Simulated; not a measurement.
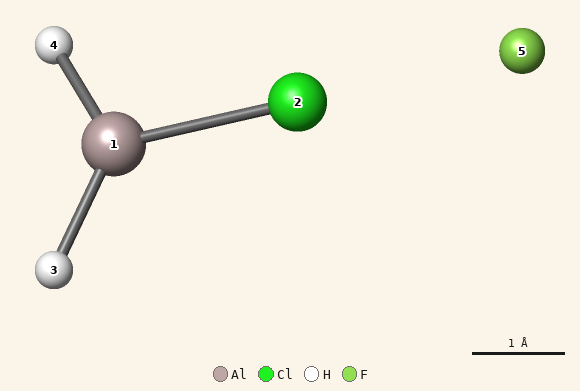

Starting structure of AlH2ClF (multiplicity 2). The picture is a ball-and-stick view, seen from a free direction.

The run was meant to prepare an end point of a later path (reaction) calculation, from a guessed geometry; whether the relaxed structure still is that end point isn't judged here.

Theory: UKS PBE-D4/6-31G* in the program.

Input
```yaml
crystal:
  periodic: [false, false, false]
  atoms:
    - { symbol: Al, position_ang: [4.0e-06, 8.0e-06, -0.09245] }
    - { symbol: Cl, position_ang: [7.9e-05, 8.8e-05, 2.108636] }
    - { symbol: H, position_ang: [1.425804, -2.3e-05, -0.808232] }
    - { symbol: H, position_ang: [-1.425825, -2.3e-05, -0.808169] }
    - { symbol: F, position_ang: [-6.2e-05, -5.0e-05, 4.800215] }
magnetization:
  spin_polarized: true
  initial_magnetization: 1
basis:
  gaussian: { orbitals: "6-31G*" }
hamiltonian:
  xc: pbe
  dispersion: d4
relax:
  f_tol: 0.03
  max_steps: 50
```

Launched with:
```bash
dft run input.yaml --threads 1 --pin off --max-ram 2048MiB --backend cpu --events-out ev --progress --plain --runs-dir out
```

**Where does the relaxation end?**

The largest move after the best rigid fit is that of F5, 2.51 Å. Largest moves by element: F 2.51 Å, Cl 2.13 Å, Al 1.34 Å, H 1.00 Å. Among the contacts that change: Al1–F5 4.893 → 1.664 Å, Al1–H3 1.595 → 1.695 Å, Al1–Cl2 2.201 → 2.107 Å. New bonds form, among them: Al1–F5 (4.89 → 1.66 Å). Bond angles that change, for instance: H3–Al1–H4 126.7° → 67.6°, Cl2–Al1–H3 116.7° → 113.8°. Over 34 geometry steps the energy falls by 3.542 eV. Largest force component: 0.76 eV/Å at the start, 0.0051 eV/Å at the end. The forces were under the threshold at step 4 (counted from 0), but the run went on from there. The run took 110 s on 1 thread of Arm Neoverse V1, with other jobs on the host, peak memory 0.15 GiB.

Step by step:

```json
{"step": "0", "E − E(0), eV": "0.0000", "largest force component, eV/Å": "0.7566"}
{"step": "1", "E − E(0), eV": "-0.0617", "largest force component, eV/Å": "0.2954"}
{"step": "2", "E − E(0), eV": "-0.1132", "largest force component, eV/Å": "0.0845"}
{"step": "3", "E − E(0), eV": "-0.1146", "largest force component, eV/Å": "0.0916"}
{"step": "4", "E − E(0), eV": "-0.1165", "largest force component, eV/Å": "0.0041"}
{"step": "5", "E − E(0), eV": "-0.1165", "largest force component, eV/Å": "0.0021"}
{"step": "6", "E − E(0), eV": "-0.1165", "largest force component, eV/Å": "0.0088"}
{"step": "7", "E − E(0), eV": "-0.1168", "largest force component, eV/Å": "0.0318"}
{"step": "8", "E − E(0), eV": "-0.1374", "largest force component, eV/Å": "0.2003"}
{"step": "9", "E − E(0), eV": "-0.1750", "largest force component, eV/Å": "0.3681"}
{"step": "10", "E − E(0), eV": "-0.2436", "largest force component, eV/Å": "0.2549"}
{"step": "11", "E − E(0), eV": "-0.3036", "largest force component, eV/Å": "0.1681"}
{"step": "13", "E − E(0), eV": "-0.3826", "largest force component, eV/Å": "0.3250"}
{"step": "14", "E − E(0), eV": "-0.4319", "largest force component, eV/Å": "0.1526"}
{"step": "15", "E − E(0), eV": "-0.4600", "largest force component, eV/Å": "0.1850"}
{"step": "16", "E − E(0), eV": "-0.4910", "largest force component, eV/Å": "0.1625"}
{"step": "18", "E − E(0), eV": "-0.6129", "largest force component, eV/Å": "0.3503"}
{"step": "19", "E − E(0), eV": "-0.8359", "largest force component, eV/Å": "0.7993"}
{"step": "20", "E − E(0), eV": "-1.2941", "largest force component, eV/Å": "1.4108"}
{"step": "21", "E − E(0), eV": "-1.7699", "largest force component, eV/Å": "1.5556"}
{"step": "23", "E − E(0), eV": "-2.5430", "largest force component, eV/Å": "1.7635"}
{"step": "24", "E − E(0), eV": "-2.6452", "largest force component, eV/Å": "1.2238"}
{"step": "25", "E − E(0), eV": "-2.8604", "largest force component, eV/Å": "0.5206"}
{"step": "26", "E − E(0), eV": "-2.9257", "largest force component, eV/Å": "0.7542"}
{"step": "28", "E − E(0), eV": "-3.1487", "largest force component, eV/Å": "0.5083"}
{"step": "29", "E − E(0), eV": "-3.3049", "largest force component, eV/Å": "0.3788"}
{"step": "30", "E − E(0), eV": "-3.4365", "largest force component, eV/Å": "0.2155"}
{"step": "31", "E − E(0), eV": "-3.5252", "largest force component, eV/Å": "0.1424"}
{"step": "33", "E − E(0), eV": "-3.5418", "largest force component, eV/Å": "0.0523"}
{"step": "34", "E − E(0), eV": "-3.5420", "largest force component, eV/Å": "0.0051"}
```

Final geometry:

```xyz
5

Al    0.0003   -0.0124    1.2472
Cl    0.0000    2.0681    1.5815
H     0.9425   -0.4909   -0.0787
H    -0.9428   -0.4908   -0.0785
F    -0.0001   -1.0740    2.5285
```

After the run, drawn alike:

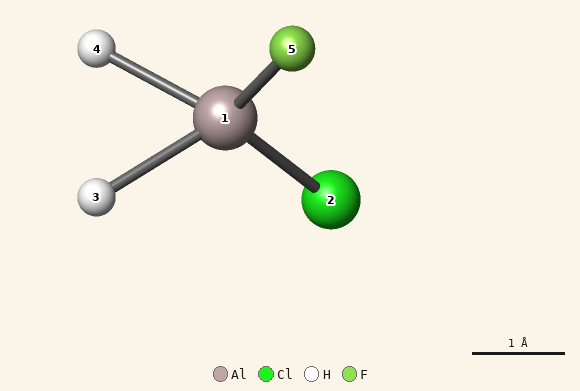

Limits of the set-up: the start holds two separate molecules, 2.7 Å apart at their closest, whose relative position is a soft coordinate.
